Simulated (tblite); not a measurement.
Run report: CH6GeO, nudged elastic band

System: CH6GeO (Ge(OMe)H3), SMILES [H][Ge]([H])([H])[O]C.
Method: GFN1-xTB, R-SCC (tblite 0.8.0).

The geometry comes from this level: GFN2-xTB.

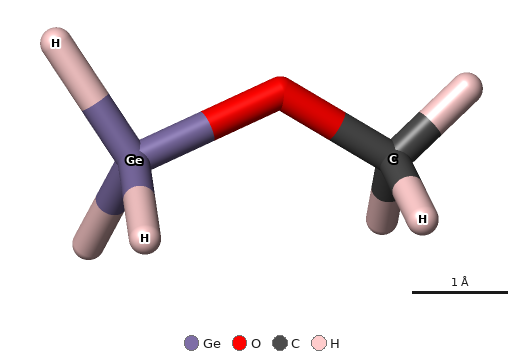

The input geometry (stick view, seen at an oblique angle). Sticks mark near contacts. Bond lengths as drawn: C–H 1.09 Å, C–O 1.41 Å, Ge–H 1.49 to 1.51 Å and Ge–O 1.75 Å.

Input file (job.py)
```python
import json
import numpy as np
from ase import Atoms
from tblite.ase import TBLite
from ase.units import Hartree
from ase.units import Debye
from ase.optimize import BFGS
from ase.mep import NEB
from ase.optimize import LBFGS

molecule = Atoms(
    symbols=["Ge", "O", "C", "H", "H", "H", "H", "H", "H"],
    positions=[
        [-0.377020, 0.600480, -1.216130],
        [-0.289170, 0.472070, 0.525810],
        [0.349650, -0.556350, 1.249440],
        [-0.078520, -1.535890, 1.022030],
        [0.201640, -0.342530, 2.309040],
        [1.422010, -0.587590, 1.039630],
        [1.007700, 0.672770, -1.801790],
        [-1.140620, 1.868450, -1.339680],
        [-1.095670, -0.591410, -1.788340],
    ],
)
start = molecule.get_positions()

molecule.calc = TBLite(method="GFN1-xTB", accuracy=0.1, verbosity=0)
BFGS(molecule, logfile=None).run(fmax=0.01, steps=300)
end = molecule.copy()
ids, moving = [2, 1, 0, 8], [6, 7, 8]
end.rotate_dihedral(*ids, 120, indices=moving)
end.calc = TBLite(method="GFN1-xTB", accuracy=0.1, verbosity=0)
BFGS(end, logfile=None).run(fmax=0.01, steps=300)
print(f"dihedral: start {molecule.get_dihedral(*ids):.1f}, end {end.get_dihedral(*ids):.1f} degrees")
images = [molecule]
span = (end.get_dihedral(*ids) - molecule.get_dihedral(*ids)) % 360
for n in range(1, 10):
    im = molecule.copy()
    im.rotate_dihedral(*ids, span * n / 10, indices=moving)
    im.calc = TBLite(method="GFN1-xTB", accuracy=0.1, verbosity=0)
    images.append(im)
images.append(end)
neb = NEB(images, k=0.05, climb=True, method="improvedtangent", remove_rotation_and_translation=True)
opt = LBFGS(neb, logfile="-")
done = opt.run(fmax=0.03, steps=100)
e = np.array([im.get_potential_energy() for im in images])
print("converged:", done)
print("image  dihedral   E - E(start)/(Eh)")
for n, im in enumerate(images):
    print(f"{n:4d} {im.get_dihedral(*ids):9.1f} {(e[n] - e[0]) / Hartree:14.5f}")
print(f"barrier forward {(e.max() - e[0]) / Hartree:.5f}, backward {(e.max() - e[-1]) / Hartree:.5f} Eh")
json.dump(dict(energy=molecule.get_potential_energy(), forces=molecule.get_forces().tolist(), dipole=molecule.get_dipole_moment().tolist(), charges=molecule.get_charges().tolist(),
               symbols=molecule.get_chemical_symbols(), start=start.tolist(), final=molecule.positions.tolist(), success=bool(done), scan_energies=e.tolist(), frames=[im.positions.tolist() for im in images]), open("results.json", "w"))
```

Run on 1 thread of Intel Xeon @ 2.50GHz (Skylake/Cascade Lake), 189 GiB of memory available, shared host.

Launch command:
```bash
python job.py
```

Output
```
dihedral: start 60.3, end 180.7 degrees
       Step     Time          Energy          fmax
LBFGS:    0 18:53:01     -318.623673        0.411871
LBFGS:    1 18:53:01     -318.625291        0.335637
LBFGS:    2 18:53:01     -318.629505        0.308259
LBFGS:    3 18:53:01     -318.632266        0.299954
LBFGS:    4 18:53:02     -318.636433        0.348718
LBFGS:    5 18:53:02     -318.638361        0.266500
LBFGS:    6 18:53:02     -318.639222        0.155425
LBFGS:    7 18:53:02     -318.639775        0.150051
LBFGS:    8 18:53:02     -318.640301        0.106424
LBFGS:    9 18:53:02     -318.640555        0.076525
LBFGS:   10 18:53:02     -318.640678        0.059682
LBFGS:   11 18:53:03     -318.640793        0.058852
LBFGS:   12 18:53:03     -318.640922        0.082824
LBFGS:   13 18:53:03     -318.641043        0.080931
LBFGS:   14 18:53:03     -318.641138        0.056181
LBFGS:   15 18:53:03     -318.641220        0.065424
LBFGS:   16 18:53:03     -318.641307        0.059953
LBFGS:   17 18:53:03     -318.641405        0.084315
LBFGS:   18 18:53:03     -318.641503        0.091243
LBFGS:   19 18:53:04     -318.641574        0.077607
LBFGS:   20 18:53:04     -318.641605        0.083106
LBFGS:   21 18:53:04     -318.641615        0.091995
LBFGS:   22 18:53:04     -318.641660        0.098224
LBFGS:   23 18:53:04     -318.641729        0.081107
LBFGS:   24 18:53:04     -318.641718        0.082753
LBFGS:   25 18:53:04     -318.641616        0.064653
LBFGS:   26 18:53:05     -318.641522        0.040775
LBFGS:   27 18:53:05     -318.641491        0.033926
LBFGS:   28 18:53:05     -318.641490        0.035658
LBFGS:   29 18:53:05     -318.641491        0.034774
LBFGS:   30 18:53:05     -318.641491        0.042892
LBFGS:   31 18:53:05     -318.641503        0.039323
LBFGS:   32 18:53:05     -318.641523        0.034722
LBFGS:   33 18:53:05     -318.641517        0.038779
LBFGS:   34 18:53:05     -318.641492        0.032031
LBFGS:   35 18:53:06     -318.641474        0.028839
converged: True
image  dihedral   E - E(start)/(Eh)
   0      60.3        0.00000
   1      67.5        0.00023
   2      76.8        0.00087
   3      89.6        0.00183
   4     106.0        0.00279
   5     122.2        0.00311
   6     142.9        0.00243
   7     157.6        0.00143
   8     168.2        0.00061
   9     175.5        0.00015
  10     180.7        0.00000
barrier forward 0.00311, backward 0.00311 Eh
```

The last band as extended XYZ (Å, eV, eV/Å)
```
9
Properties=species:S:1:pos:R:3 image=0 energy=-318.72617
Ge   -0.3825    0.6117   -1.2158
O    -0.3074    0.5064    0.5691
C     0.3472   -0.5536    1.2514
H    -0.0862   -1.5313    0.9992
H     0.2332   -0.3873    2.3263
H     1.4193   -0.5913    1.0134
H     0.9992    0.6713   -1.7668
H    -1.1423    1.8630   -1.4243
H    -1.0804   -0.5890   -1.7525
9
Properties=species:S:1:pos:R:3 image=1 energy=-318.71984
Ge   -0.4041    0.5987   -1.2183
O    -0.3278    0.4887    0.5666
C     0.3662   -0.5434    1.2540
H     0.0678   -1.5434    0.9107
H     0.1356   -0.4567    2.3198
H     1.4532   -0.4538    1.1208
H     0.9735    0.5405   -1.7796
H    -1.0599    1.9080   -1.4231
H    -1.2045   -0.5385   -1.7508
9
Properties=species:S:1:pos:R:3 image=2 energy=-318.70261
Ge   -0.4273    0.5841   -1.2247
O    -0.3649    0.4502    0.5603
C     0.3854   -0.5353    1.2601
H     0.2333   -1.5443    0.8553
H     0.0644   -0.5271    2.3058
H     1.4606   -0.3150    1.2208
H     0.9402    0.4083   -1.7859
H    -0.9656    1.9478   -1.4184
H    -1.3260   -0.4688   -1.7733
9
Properties=species:S:1:pos:R:3 image=3 energy=-318.67632
Ge   -0.4498    0.5680   -1.2347
O    -0.4305    0.3720    0.5473
C     0.4023   -0.5301    1.2695
H     0.3961   -1.5414    0.8449
H     0.0321   -0.5817    2.2974
H     1.4409   -0.1761    1.2884
H     0.9038    0.2852   -1.7853
H    -0.8576    1.9804   -1.4025
H    -1.4372   -0.3763   -1.8250
9
Properties=species:S:1:pos:R:3 image=4 energy=-318.65012
Ge   -0.4671    0.5517   -1.2447
O    -0.5166    0.2450    0.5226
C     0.4140   -0.5270    1.2784
H     0.5431   -1.5375    0.8738
H     0.0300   -0.6072    2.2992
H     1.3980   -0.0440    1.3123
H     0.8689    0.1844   -1.7881
H    -0.7416    2.0026   -1.3680
H    -1.5286   -0.2680   -1.8854
9
Properties=species:S:1:pos:R:3 image=5 energy=-318.64147
Ge   -0.4760    0.5375   -1.2508
O    -0.5877    0.0996    0.4864
C     0.4183   -0.5241    1.2824
H     0.6557   -1.5315    0.9216
H     0.0344   -0.6014    2.3034
H     1.3459    0.0598    1.3029
H     0.8412    0.1181   -1.8020
H    -0.6400    2.0116   -1.3170
H    -1.5917   -0.1697   -1.9269
9
Properties=species:S:1:pos:R:3 image=6 energy=-318.65995
Ge   -0.4803    0.5130   -1.2556
O    -0.6409   -0.0886    0.4264
C     0.4174   -0.5129    1.2821
H     0.8103   -1.4877    0.9694
H     0.0137   -0.6083    2.2940
H     1.2511    0.1985    1.3064
H     0.7935    0.0261   -1.8516
H    -0.4929    2.0008   -1.2323
H    -1.6718   -0.0409   -1.9386
9
Properties=species:S:1:pos:R:3 image=7 energy=-318.68739
Ge   -0.4796    0.4863   -1.2583
O    -0.6559   -0.2118    0.3824
C     0.4124   -0.4979    1.2797
H     0.9388   -1.4144    0.9846
H    -0.0126   -0.6454    2.2767
H     1.1491    0.3130    1.3327
H     0.7405   -0.0615   -1.9112
H    -0.3617    1.9682   -1.1616
H    -1.7310    0.0634   -1.9250
9
Properties=species:S:1:pos:R:3 image=8 energy=-318.70952
Ge   -0.4757    0.4593   -1.2625
O    -0.6579   -0.2828    0.3564
C     0.4061   -0.4795    1.2798
H     1.0569   -1.3071    0.9678
H    -0.0294   -0.7258    2.2525
H     1.0319    0.4148    1.3953
H     0.6778   -0.1586   -1.9712
H    -0.2323    1.9226   -1.1216
H    -1.7776    0.1571   -1.8965
9
Properties=species:S:1:pos:R:3 image=9 energy=-318.72217
Ge   -0.4706    0.4364   -1.2685
O    -0.6570   -0.3128    0.3454
C     0.4004   -0.4609    1.2836
H     1.1556   -1.1777    0.9336
H    -0.0262   -0.8326    2.2199
H     0.9103    0.4904    1.4862
H     0.6120   -0.2567   -2.0185
H    -0.1142    1.8752   -1.1183
H    -1.8103    0.2388   -1.8635
9
Properties=species:S:1:pos:R:3 image=10 energy=-318.72616
Ge   -0.4638    0.4163   -1.2698
O    -0.6675   -0.3305    0.3440
C     0.3924   -0.4415    1.2834
H     1.2224   -1.0456    0.8915
H     0.0010   -0.9259    2.1827
H     0.7966    0.5423    1.5605
H     0.5531   -0.3464   -2.0455
H    -0.0101    1.8251   -1.1078
H    -1.8242    0.3062   -1.8391
```

Results in brief

| quantity | value |
| --- | --- |
| outcome | converged |
| wall time | 7.8 s |
| peak memory | 0.096 GiB |
